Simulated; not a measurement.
AlCl2HS (SMILES [SH][Al]([Cl])[Cl])

```xyz
5

S    -0.0491    1.6909    0.2100
Al    0.2813   -0.4402    0.1429
Cl    1.8322   -1.2524    1.2588
Cl   -0.9241   -1.6777   -1.0155
H    -1.0905    1.6056   -0.6375
```

Geometry: PBE0-D4/def2-TZVP.

Method: RKS PBE0-D4/def2-TZVPP.

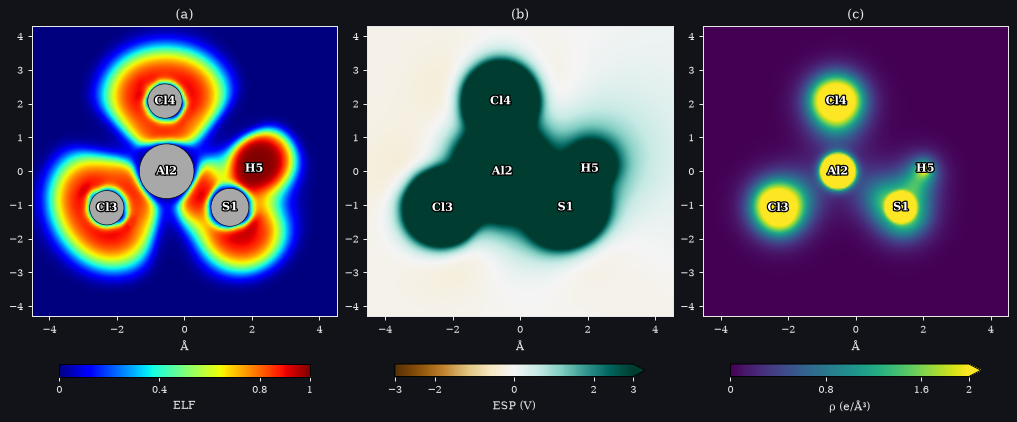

Figure 1. (a) electron localisation function; (b) molecular electrostatic potential; (c) total electron density on the molecular plane. Grey discs cover the atomic cores in the ELF map.

**Read the bonding off the picture.**

The section cuts through S, Al, Cl and H sites.
Al–Cl (2.08 Å): the density is about 0.77 e/Å³ at the midpoint; the ELF peaks at about 0.85 in the valence shell of Cl, 0.9 Å from its nucleus, and is about 0.80 at the midpoint.
Al–S (2.16 Å): ρ at the midpoint is about 0.72 e/Å³; the ELF peaks at about 0.90 in the valence shell of S, 0.9 Å from its nucleus, and is about 0.90 at the midpoint.
S–H (1.35 Å): the density is about 1.5 e/Å³ at the midpoint; the ELF climbs to about 1 towards the hydrogen, as it does in any bond to H.
The ELF also peaks beside Cl3, S1 and Cl4, away from the bonds: lone-pair regions.
In this plane, outside the dense part of the molecule, the potential is most negative (−0.3 V) near Cl3.

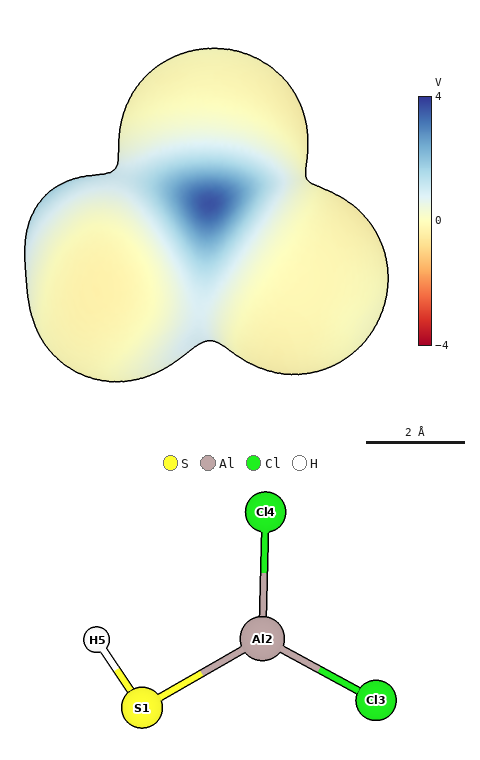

Figure 2. The electrostatic potential painted on the density surface at 0.002 e/bohr³, seen at a tilt; red is negative and blue positive. The bare structure is drawn below in the same view.

**Where is the surface potential most negative and most positive?**

The most negative region (about −0.3 V) lies over S1, Cl3 and Cl4, the most positive (about +3.4 V) over Al2.

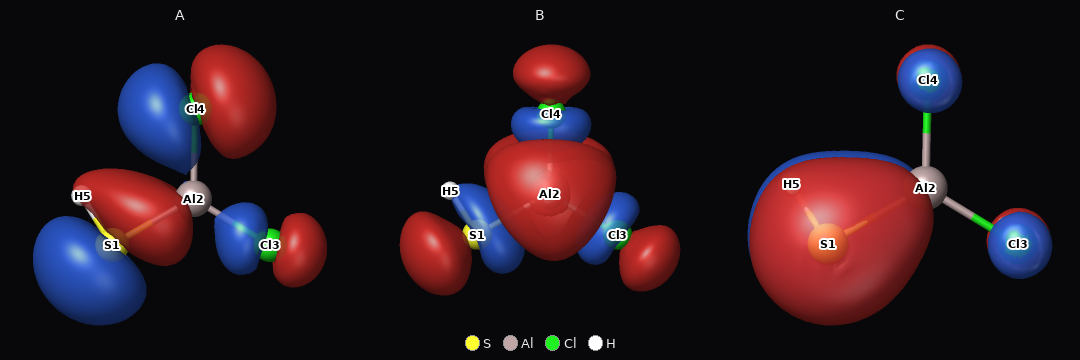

Figure 3. Three frontier orbitals at ±0.06 Å⁻³ᐟ² (red and blue are the two phases), in no order.

**Order the three orbitals by energy and name them.**

A is the HOMO−1 (−9.32 eV). By Hirshfeld shares it lies mainly on S1 (about 40 %), Cl4 (about 40 %) and Al2 (about 10 %); it is symmetric in the molecular plane (an in-plane orbital: σ, lone-pair or in-plane π type); largely a combination of lone pairs on S1 and Cl4. C is the HOMO (−8.26 eV). Its weight (Hirshfeld) is mainly on S1 (about 80 %); it changes sign across the molecular plane (π type). B is the LUMO (−1.01 eV). By Hirshfeld shares it lies mainly on Al2 (about 50 %), S1 (about 15 %), Cl4 (about 15 %) and Cl3 (about 15 %); it is symmetric in the molecular plane (an in-plane orbital: σ, lone-pair or in-plane π type).

**What is the HOMO–LUMO gap?**

7.25 eV between the orbital energies.

The PBE0-D4/def2-TZVPP single point behind this (5 atoms in its input) took 1.6 s of wall time on 4 threads of Arm Neoverse V2. The command was `dft run in.yaml --threads 4 --pin off --events-out ev --progress --plain --max-ram 10444MiB`. The host was shared with other jobs. The program was a development build.
